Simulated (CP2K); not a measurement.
# NEXAFS of pyrrole from linear-response TDDFT

Wanted: line positions and strengths at the C K edge of pyrrole.

Program: CP2K 2026.2. Level of theory: linear-response TDDFT with core-valence separation, all-electron GAPW. Results are calculated unless marked as measured.

### 1. Set-up

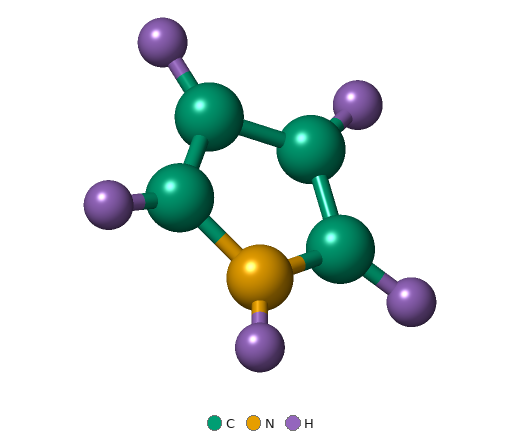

The cell as given, tilted (carbon teal, nitrogen orange, hydrogen purple).

Bond lengths: C1–C2 1.415 Å, C2–C3 1.377 Å, C3–N4 1.370 Å, C1–C5 1.377 Å, N4–C5 1.371 Å, C1–H6 1.082 Å, C2–H7 1.082 Å, C3–H8 1.082 Å, N4–H9 1.012 Å, C5–H10 1.082 Å. Angles: C1–C2–C3 107.3°, C1–C2–H7 126.9°, C3–C2–H7 125.8°, C2–C1–C5 107.3°, C2–C1–H6 126.9°, C5–C1–H6 125.8°, C2–C3–N4 108.0°, C2–C3–H8 131.2°, N4–C3–H8 120.8°, C3–N4–C5 109.3°, C3–N4–H9 125.3°, C5–N4–H9 125.3°, C1–C5–N4 108.0°, C1–C5–H10 131.2°.

### 2. Geometry

The start structure is a rough guess, built from the bonding pattern.

Input file run.inp:

```
&GLOBAL
  PROJECT mol
  RUN_TYPE GEO_OPT
  PRINT_LEVEL LOW
  PREFERRED_DIAG_LIBRARY SCALAPACK
&END GLOBAL
&MOTION
  &GEO_OPT
    OPTIMIZER BFGS
    MAX_ITER 60
    MAX_FORCE 6.0E-4
    MAX_DR 6.0E-3
    RMS_DR 3.0E-3
  &END GEO_OPT
&END MOTION
&FORCE_EVAL
  &DFT
    BASIS_SET_FILE_NAME BASIS_MOLOPT_UZH
    POTENTIAL_FILE_NAME POTENTIAL_UZH
    CHARGE 0
    &MGRID
      CUTOFF 320
      REL_CUTOFF 40
    &END MGRID
    &SCF
      EPS_SCF 1.0E-6
      MAX_SCF 60
    &END SCF
    &XC
      &XC_FUNCTIONAL PBE
      &END XC_FUNCTIONAL
    &END XC
  &END DFT
  &SUBSYS
    &CELL
      ABC 12 12 12
      PERIODIC XYZ
    &END CELL
    &TOPOLOGY
      &CENTER_COORDINATES
      &END CENTER_COORDINATES
    &END TOPOLOGY
    &COORD
      C    -0.009900   -1.114200    0.432000
      C    -1.143400   -0.327100    0.117000
      C    -0.684800    0.884900   -0.349000
      N     0.685200    0.856300   -0.326200
      C     1.105900   -0.358600    0.148600
      H    -0.008100   -2.123300    0.823300
      H    -2.182100   -0.613700    0.219200
      H    -1.214400    1.762700   -0.694000
      H     1.291300    1.613600   -0.614600
      H     2.160300   -0.580600    0.243700
    &END COORD
    &KIND C
      BASIS_SET TZV2P-MOLOPT-PBE-GTH-q4
      POTENTIAL GTH-PBE-q4
    &END KIND
    &KIND N
      BASIS_SET TZV2P-MOLOPT-PBE-GTH-q5
      POTENTIAL GTH-PBE-q5
    &END KIND
    &KIND H
      BASIS_SET TZV2P-MOLOPT-PBE-GTH-q1
      POTENTIAL GTH-PBE-q1
    &END KIND
  &END SUBSYS
&END FORCE_EVAL
```

Launch:

```sh
$ OMP_NUM_THREADS=4 cp2k.psmp -i run.inp -o run.out
```

Numbers of over 12 decimals in the logs are rounded to 6 here.

Log:

```text
 [... set-up and first SCF ...]
    14 DIIS/Diag.  0.47E-06    0.8     0.00000052       -35.6546397205 -5.07E-12
  *** SCF run converged in    14 steps ***
  Electronic density on regular grids:        -26.0000000000        0.0000000000
  Core density on regular grids:               25.9999999982       -0.0000000018
  Total charge density on r-space grids:       -0.0000000018
  Total charge density g-space grids:          -0.0000000018
  Overlap energy of the core charge distribution:               2.57397e-06
[...]
Total charge density on r-space grids:       -0.0000000018
  Total charge density g-space grids:          -0.0000000018
  Overlap energy of the core charge distribution:               2.33975e-06
  Self energy of the core charge distribution:                -85.205894
  Core Hamiltonian energy:                                     26.539092
  Hartree energy:                                              34.294953
  Exchange-correlation energy:                                -11.283193
  Total energy:                                               -35.655039
 ENERGY| Total FORCE_EVAL ( QS ) energy [hartree]            -35.655039
```

The job ended after 50 s (4 threads of Arm Neoverse V1, shared host; peak memory 1.1 GiB; 2.1 min of CPU time).

The optimisation converged. Bond lengths (Å): C1–C2 1.426, C1–C5 1.384, C2–C3 1.384, C3–N4 1.378, N4–C5 1.378, C–H 1.084, N–H 1.012.

### 3. C K edge, PBEh(45%), aug-cc-pVDZ

One atom of each bonding pattern is excited: C1 (bonded to 2 C and H), counted 2 times and C3 (bonded to C, N and H), counted 2 times.

Input file run.inp:

```
&GLOBAL
  PROJECT mol
  RUN_TYPE ENERGY
  PRINT_LEVEL LOW
  PREFERRED_DIAG_LIBRARY SCALAPACK
&END GLOBAL
&FORCE_EVAL
  &DFT
    BASIS_SET_FILE_NAME EMSL_BASIS_SETS
    POTENTIAL_FILE_NAME POTENTIAL
    AUTO_BASIS RI_XAS MEDIUM
    CHARGE 0
    &MGRID
      CUTOFF 300
      REL_CUTOFF 50
      NGRIDS 5
    &END MGRID
    &QS
      METHOD GAPW
    &END QS
    &POISSON
      PERIODIC NONE
      PSOLVER WAVELET
    &END POISSON
    &SCF
      SCF_GUESS ATOMIC
      EPS_SCF 1.0E-07
      MAX_SCF 60
    &END SCF
    &XC
      &XC_FUNCTIONAL
        &HYB_GGA_XC_PBEH
          _BETA 0.45
        &END HYB_GGA_XC_PBEH
      &END XC_FUNCTIONAL
      &HF
        FRACTION 0.45
        &MEMORY
          MAX_MEMORY 6000
        &END MEMORY
      &END HF
    &END XC
    &XAS_TDP
      &DONOR_STATES
        DEFINE_EXCITED BY_INDEX
        ATOM_LIST 1 3
        STATE_TYPES 1s 1s
        N_SEARCH 5
        LOCALIZE
      &END DONOR_STATES
      TAMM_DANCOFF T
      N_EXCITED 30
      GRID C 150 200
      &KERNEL
        RI_REGION 3
        &XC_FUNCTIONAL
          &HYB_GGA_XC_PBEH
            _BETA 0.45
          &END HYB_GGA_XC_PBEH
        &END XC_FUNCTIONAL
        &EXACT_EXCHANGE
          FRACTION 0.45
        &END EXACT_EXCHANGE
      &END KERNEL
    &END XAS_TDP
    &LOCALIZE
    &END LOCALIZE
  &END DFT
  &SUBSYS
    &CELL
      ABC 13 13 13
      PERIODIC NONE
    &END CELL
    &TOPOLOGY
      &CENTER_COORDINATES
      &END CENTER_COORDINATES
    &END TOPOLOGY
    &COORD
      C    -0.007275   -1.118229    0.435563
      C    -1.148886   -0.325527    0.118657
      C    -0.692377    0.893290   -0.353260
      N     0.684763    0.854342   -0.332190
      C     1.116965   -0.363419    0.147755
      H    -0.005592   -2.129200    0.828340
      H    -2.189299   -0.613909    0.221669
      H    -1.222894    1.773121   -0.697724
      H     1.291164    1.613992   -0.614391
      H     2.173430   -0.584459    0.245581
    &END COORD
    &KIND C
      BASIS_SET aug-cc-pVDZ
      POTENTIAL ALL
    &END KIND
    &KIND N
      BASIS_SET aug-cc-pVDZ
      POTENTIAL ALL
    &END KIND
    &KIND H
      BASIS_SET aug-cc-pVDZ
      POTENTIAL ALL
    &END KIND
  &END SUBSYS
&END FORCE_EVAL
```

Log:

```text
[banner, memory and clock lines left out]
 [... set-up lines ...]
 [... banner ...]
 TOTAL NUMBERS AND MAXIMUM NUMBERS
  Total number of            - Atomic kinds:                                   3
                             - Atoms:                                         10
                             - Shell sets:                                    65
                             - Shells:                                        70
                             - Primitive Cartesian functions:                120
                             - Cartesian basis functions:                    170
                             - Spherical basis functions:                    160
  Maximum angular momentum of the orbital basis functions:                     2
 SCF PARAMETERS         Density guess:                                    ATOMIC
                        max_scf:                                              60
                        max_scf_history:                                       0
                        max_diis:                                              4
                        eps_scf:                                        1.00E-07
                        eps_scf_history:                                0.00E+00
                        eps_diis:                                       1.00E-01
                        eps_eigval:                                     1.00E-05
                        level_shift [a.u.]:                             0.000000
                        Mixing method:                           DIRECT_P_MIXING
                        No outer SCF
 Extrapolation method: initial_guess
 Number of electrons:                                                         36
 Number of occupied orbitals:                                                 18
 Number of molecular orbitals:                                                18
 Number of orbital functions:                                                160
 Number of independent orbital functions:                                    160
 SCF WAVEFUNCTION OPTIMIZATION
  Step     Update method      Time    Convergence         Total energy    Change
     1 P_Mix/Diag. 0.40E+00    7.1     0.88813169      -211.6203714691 -2.12E+02
     2 P_Mix/Diag. 0.40E+00    1.9     0.51053741      -210.7643014216  8.56E-01
     3 P_Mix/Diag. 0.40E+00    1.8     0.30816504      -210.3719598859  3.92E-01
     4 P_Mix/Diag. 0.40E+00    1.9     0.18830964      -210.1832472838  1.89E-01
     5 P_Mix/Diag. 0.40E+00    1.9     0.11467759      -210.0873392645  9.59E-02
     6 P_Mix/Diag. 0.40E+00    1.9     0.06936170      -210.0362029951  5.11E-02
     7 DIIS/Diag.  0.27E-02    1.9     0.05886588      -210.0078981217  2.83E-02
     8 DIIS/Diag.  0.17E-03    1.9     0.00079006      -209.9689842269  3.89E-02
     9 DIIS/Diag.  0.62E-04    1.9     0.00013346      -209.9689844213 -1.94E-07
    10 DIIS/Diag.  0.51E-04    1.9     0.00013051      -209.9689844292 -7.88E-09
    11 DIIS/Diag.  0.24E-04    1.9     0.00004639      -209.9689844320 -2.80E-09
    12 DIIS/Diag.  0.52E-05    1.9     0.00000711      -209.9689844325 -5.05E-10
    13 DIIS/Diag.  0.25E-05    1.9     0.00000152      -209.9689844326 -3.34E-11
    14 DIIS/Diag.  0.12E-05    1.9     0.00000070      -209.9689844326 -6.22E-12
    15 DIIS/Diag.  0.36E-06    1.9     0.00000028      -209.9689844326 -1.59E-12
    16 DIIS/Diag.  0.14E-06    1.8     0.00000013      -209.9689844326  0.00E+00
    17 DIIS/Diag.  0.13E-06    1.8     0.00000011      -209.9689844326 -1.99E-13
    18 DIIS/Diag.  0.22E-07    1.8     0.00000001      -209.9689844326  1.42E-13
  *** SCF run converged in    18 steps ***
  Electronic density on regular grids:        -26.6540819906        9.3459180094
  Core density on regular grids:               36.0000000000       -0.0000000000
  Hard and soft densities (Lebedev):         -196.9003953643     -187.5544770776
  Total Rho_soft + Rho1_hard - Rho1_soft      -36.0000002773
  Total charge density (r-space):              -0.0000002773
  Total Rho_soft + Rho0_soft (g-space):        -0.0000003305
  Overlap energy of the core charge distribution:               8.33942e-06
  Self energy of the core charge distribution:               -171.302933
  Core Hamiltonian energy:                                    -34.286727
  Hartree energy:                                              66.852397
  Exchange-correlation energy:                                 -6.911779
  Hartree-Fock Exchange energy:                               -13.091718
  GAPW| Exc from hard and soft atomic rho1:                   -10.231357
  GAPW| local Eh = 1 center integrals:                        -40.996876
  Total energy:                                              -209.968984
  !===========================================================================!
  !                              XAS TDP                                      !
  !    Starting TDDFPT driven X-rays absorption spectroscopy calculations     !
  !===========================================================================!
  # Create and initialize the XAS_TDP environment
 LOCALIZE| The spread relative to a set of orbitals is computed
 LOCALIZE| Orbitals to be localized: Those with index between          1 and        5
 LOCALIZE| Spread defined by the Berry phase operator
 LOCALIZE| Optimal unitary transformation generated by Jacobi algorithm
  XAS_TDP| Reference calculation: Restricted Closed-Shell Kohn-Sham
  XAS_TDP| Tamm-Dancoff Approximation (TDA): On
  XAS_TDP| Transition Dipole Representation: VELOCITY
  XAS_TDP| EPS_PGF_XAS: 1.0E-05 (= EPS_PGF_ORB)
  XAS_TDP| EPS_FILTER: 1.0E-10
  XAS_TDP| Radial Grid(s) Info: Kind,  na,  nr
                                   C, 150, 200
  XAS_TDP| RI Region's Radius:  3.00 Ang
  XAS_TDP| XC Kernel Functional(s) used for the kernel:
 [... set-up lines ...]
  XAS_TDP| Exact Exchange Kernel: Yes
  EXACT_EXCHANGE| Scale: 0.450
  EXACT_EXCHANGE| Potential : Coulomb
  EXACT_EXCHANGE| EPS_SCREENING: 1.0E-08
  XAS_TDP| Overlap matrix occupation:  1.00
  # Localizing core orbitals for better identification
    Spread Functional     sum_in -w_i ln(|z_in|^2)    sum_in w_i(1-|z_in|^2)
                          sum_in w_i(1-|z_in|^2)/n
    Initial Spread (Berry) :                13.0423114537       12.2766532853
                                             2.4553306571
    Localization by iterative Jacobi rotation
    Localization  for spin   1 converged in      3 iterations
    Spread Functional     sum_in -w_i ln(|z_in|^2)    sum_in w_i(1-|z_in|^2)
                          sum_in w_i(1-|z_in|^2)/n
    Total Spread (Berry) :                   0.4646776574        0.4642005470
                                             0.0928401094
  # Diagonalize localized MOs wrt the KS matrix in the subspace of each excited
    atom for better donor state identification.
  # Assign the relevant subset of the    5  lowest energy MOs to excited atoms
                    Associated    Associated        Distance to   MO spread (Ang^2)
  Spin  MO index    atom index     atom kind    MO center (Ang)   -w_i ln(|z_ij|^2)
     1         2             3             C          1.016E-04           2.757E-02
     1         4             1             C          1.704E-05           2.757E-02
  # Integrating the xc kernel on the atomic grids ...
      Excited atom, natoms in RI_REGION:
                 1                    8
                 3                    8
  # Computing the RI 3-center Coulomb integrals ...
  # Computing the RI 3-center Exchange integrals for batch    1(/   1) of 2 atoms of kind: C
  # Start of calculations for donor state of type 1s for atom   1 of kind C
    The following localized MO(s) have been associated with the donor state(s)
    based on the overlap with the components of a minimal STO basis:
                                             Spin   MO index     overlap(sum)
                                                1          4          0.98155
    The next best overlap for spin 1 is 0.00000 for MO with index    1
    Mulliken population analysis retricted to the associated MO(s) yields:
                                                  Spin  MO index     charge
                                                     1         4      0.980
    Calculations done:
    First singlet XAS excitation energy (eV):                282.252493
  # Start of calculations for donor state of type 1s for atom   3 of kind C
    The following localized MO(s) have been associated with the donor state(s)
    based on the overlap with the components of a minimal STO basis:
                                             Spin   MO index     overlap(sum)
                                                1          2          0.98739
    The next best overlap for spin 1 is 0.00000 for MO with index    1
    Mulliken population analysis retricted to the associated MO(s) yields:
                                                  Spin  MO index     charge
                                                     1         2      0.987
    Calculations done:
    First singlet XAS excitation energy (eV):                282.671923
  !===========================================================================!
  !     End of TDDFPT driven X-rays absorption spectroscopy calculations      !
  !===========================================================================!
 ENERGY| Total FORCE_EVAL ( QS ) energy [hartree]           -209.968984
```

The job ended after 46 s (4 threads; peak memory 1.8 GiB; 2 min of CPU time).

160 basis functions. The leading line of an atom is its first one with 35 % of the strongest within 2.5 eV of its lowest line over the strength cut. The first lines with a strength over 0.0015, states within 0.01 eV together:

```
                              atom  energy (eV)  states  strength, one atom
 C1 (bonded to 2 C and H), 2 alike       282.25       1              0.0493
                                         283.81       1              0.0064
                                         284.24       1              0.0040
                                         284.37       1              0.0032
                                         285.48       1              0.0031
                                         286.48       2              0.0066
                                         286.58       1              0.0022
C3 (bonded to C, N and H), 2 alike       282.67       1              0.0519
                                         284.43       1              0.0096
                                         285.34       1              0.0028
                                         286.00       1              0.0030
                                         286.26       1              0.0017
                                         286.42       1              0.0032
                                         287.21       1              0.0081
```

On this uncorrected scale the thresholds (GW2X ionisation energy less its shift, from the run below) lie at C1 285.4 and C3 286.4 eV; lines above them are discretised continuum.

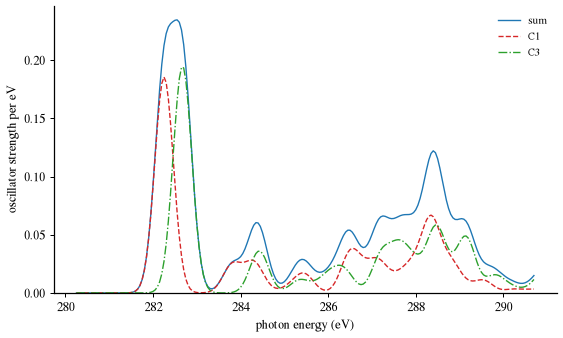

The C K spectrum of all atoms, Gaussian full width 0.5 eV.

### 4. GW2X correction, C K edge

Changed: GW2X switched on. The orbitals of the earlier run with this functional and basis are copied in, so most of the SCF is skipped.

run.inp, as its differences from that of step 3:

```diff
@@ -25,3 +25,3 @@
     &SCF
-      SCF_GUESS ATOMIC
+      SCF_GUESS RESTART
       EPS_SCF 1.0E-07
@@ -64,2 +64,4 @@
       &END KERNEL
+      &GW2X
+      &END GW2X
     &END XAS_TDP
```

Log:

```text
 [... SCF ...]
 Total energy:                                              -209.968984
 [...]
  # Start of calculations for donor state of type 1s for atom   1 of kind C
    The following localized MO(s) have been associated with the donor state(s)
    based on the overlap with the components of a minimal STO basis:
                                             Spin   MO index     overlap(sum)
                                                1          4          0.98155
    The next best overlap for spin 1 is 0.00000 for MO with index    1
    Mulliken population analysis retricted to the associated MO(s) yields:
                                                  Spin  MO index     charge
                                                     1         4      0.980
    - GW2X correction for donor MO with spin  1 and MO index    4:
                             iteration                convergence (eV)
                                     1                       11.275223
                                     2                        1.979956
                                     3                        0.024694
                                     4                        0.000003
      Final GW2X shift for this donor MO (eV):   5.821254
    Calculations done:
    First singlet XAS excitation energy (eV):                288.073748
    Ionization potentials for XPS (GW2X):                    291.253279
  # Start of calculations for donor state of type 1s for atom   3 of kind C
    The following localized MO(s) have been associated with the donor state(s)
    based on the overlap with the components of a minimal STO basis:
                                             Spin   MO index     overlap(sum)
                                                1          2          0.98739
    The next best overlap for spin 1 is 0.00000 for MO with index    1
    Mulliken population analysis retricted to the associated MO(s) yields:
                                                  Spin  MO index     charge
                                                     1         2      0.987
    - GW2X correction for donor MO with spin  1 and MO index    2:
                             iteration                convergence (eV)
                                     1                       11.210028
                                     2                        2.181705
                                     3                        0.031466
                                     4                        0.000006
      Final GW2X shift for this donor MO (eV):   5.673603
    Calculations done:
    First singlet XAS excitation energy (eV):                288.345525
    Ionization potentials for XPS (GW2X):                    292.118604
  !===========================================================================!
  !     End of TDDFPT driven X-rays absorption spectroscopy calculations      !
  !===========================================================================!
 ENERGY| Total FORCE_EVAL ( QS ) energy [hartree]           -208.826837
```

Run time: 16 s. Hardware: 4 threads; peak memory 1.8 GiB; 43 s of CPU time.

The closing ENERGY line (-208.827 Ha) differs from the SCF total energy (-209.969 Ha); it is printed after the GW2X step and isn't used here.

Against PBEh(45%) in aug-cc-pVDZ, the leading lines move by +5.82 eV (C1, to 288.07) and +5.68 eV (C3, to 288.35).

```
atom  GW2X shift (eV)  core ionisation energy (eV)  leading line (eV)  term value (eV)
  C1             5.82                       291.25             288.07             3.18
  C3             5.67                       292.12             288.35             3.77
```

[end of part 1 of 3]

[Banner, clock and machine lines of the logs are left out without a mark of their own.]

[Logs are printed without paths, hosts, clocks, repeated set-up lines and the standing remarks that a program may print on its own settings, such as how far it seeks lower states.]

[Hosts, paths, dates, database ids (printed as entryN), source tags and the programs' standing remarks are cut or masked in the printed files.]
